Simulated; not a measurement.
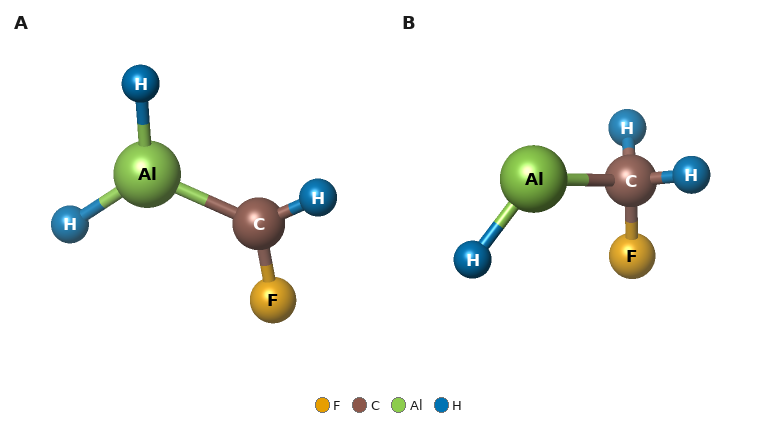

2 stationary structures of one formula. The species is neutral and a spin doublet. Geometries: PBE0-D4/def2-TZVP. Electronic energies: PBE0-D4/def2-TZVP, without zero-point energy. No frequency run is at hand to confirm each as a minimum.

**Rank them by energy, lowest first.**

B is lowest (Cs); A lies 30.4 kJ/mol above it (Cs).

Cost: of two timed runs behind this (inputs of 6 atoms), the shorter took 12 s of wall time and the longer 18 s, on 2 threads of Intel Xeon Platinum 8488C. The hosts were shared, and the program was a development build.
